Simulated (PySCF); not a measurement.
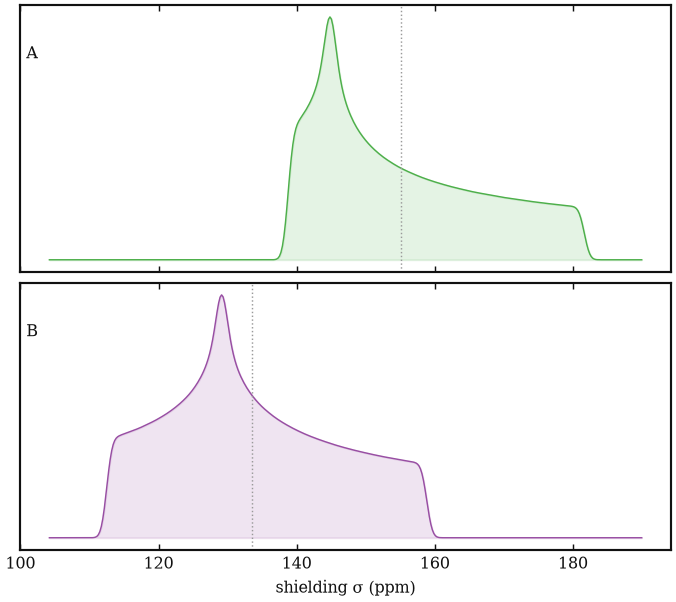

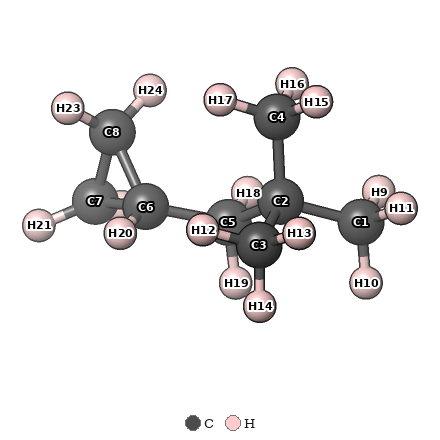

Static powder patterns (¹³C) from GIAO shielding tensors of C₈H₁₆, SMILES CC(C)(C)CC1CC1, PBE0/pcSseg-1 (IEF-PCM chloroform) with PySCF 2.14.0, at a PBE0-D3(BJ)/def2-SVP geometry (no frequency check); absolute shielding, one fixed geometry of the isolated molecule without any motion, no dipolar terms. The dotted line is the isotropic value; skew is 3(σiso − σ22)/span.

> The panels belong to C4 and C5. Which is which?

panel A: C4, σ11, σ22, σ33 = 139, 145, 182 ppm, isotropic 155, span 43 ppm, skew 0.71; panel B: C5, σ11, σ22, σ33 = 112, 129, 159 ppm, isotropic 133, span 46 ppm, skew 0.28.

Caveats: one conformer of a flexible molecule.

Timing: the PBE0/pcSseg-1 NMR shielding run behind this (24 atoms in its input) took 1.7 min (wall time) on one thread of Intel Xeon at 2.5 GHz, with a peak memory of 1.2 GiB. The host was shared with other jobs.
